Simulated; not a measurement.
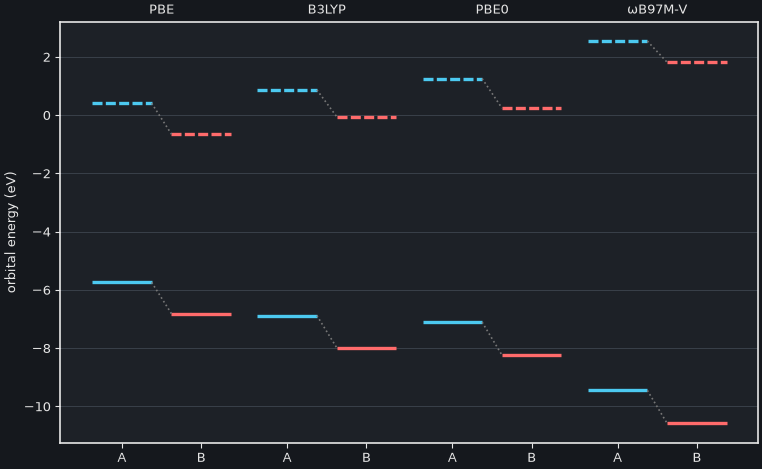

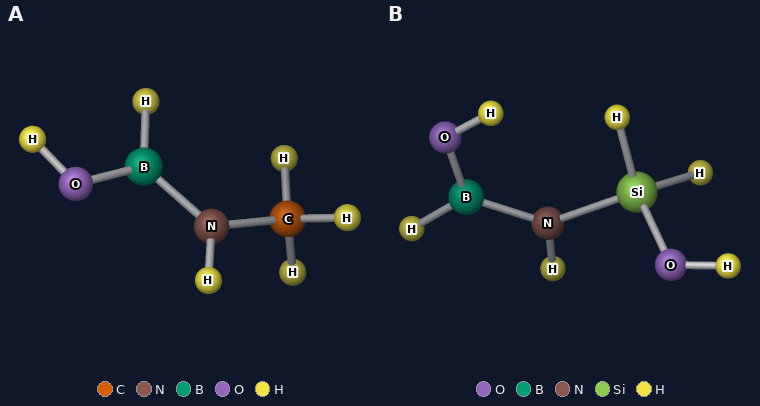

One change: A, CH₆BNO (SMILES CNBO), becomes B, BSiNH₆O₂ (SMILES OBN[SiH2]O). CH₃ on N is replaced by SiH₃O (bound through Si). HOMO (solid) and LUMO (dashed) computed in def2-TZVPP at PBE0-D4/def2-TZVP geometries, both minima by their frequencies, gas phase. Empty levels above zero depend strongly on the basis.

Q: What does the change do to HOMO and LUMO?

A: PBE: the HOMO falls by 1.08 eV, the LUMO falls by 1.06 eV, and the separation goes from 6.15 to 6.16 eV. B3LYP: the HOMO falls by 1.10 eV, the LUMO falls by 0.92 eV, and the separation goes from 7.75 to 7.93 eV. PBE0: the HOMO falls by 1.13 eV, the LUMO falls by 1.01 eV, and the separation goes from 8.36 to 8.48 eV. ωB97M-V: the HOMO falls by 1.14 eV, the LUMO falls by 0.73 eV, and the separation goes from 11.99 to 12.40 eV.

Q: Do the functionals agree on the effect?

A: They agree on the direction for both levels; the HOMO shift lies between −1.14 and −1.08 eV and the LUMO shift between −1.06 and −0.73 eV, while the separations themselves differ by up to 6.2 eV between functionals.

Caveats: one conformer of each flexible molecule.
